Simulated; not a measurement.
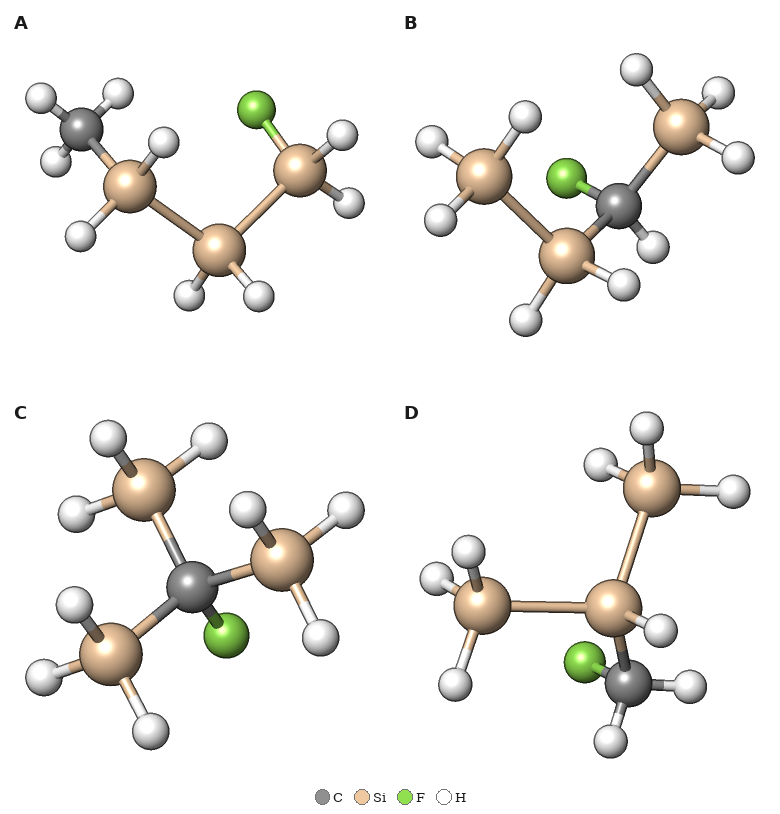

Simulated data, not a measurement (program: the program).

**Which panel belongs to which SMILES?**
(1) F[C@@H]([SiH3])[SiH2][SiH3]
(2) FC([SiH3])([SiH3])[SiH3]
(3) C[SiH2][SiH2][SiH2]F
(4) FC[SiH]([SiH3])[SiH3]

A is (3), B is (1), C is (2), D is (4).

Time and hardware: 4 timed runs behind this took 10 to 36 s of wall time each, on 2 threads of AMD EPYC 7R13, plus one NVIDIA H100 GPU for 3 of the runs. Shared hosts and GPUs; development build.
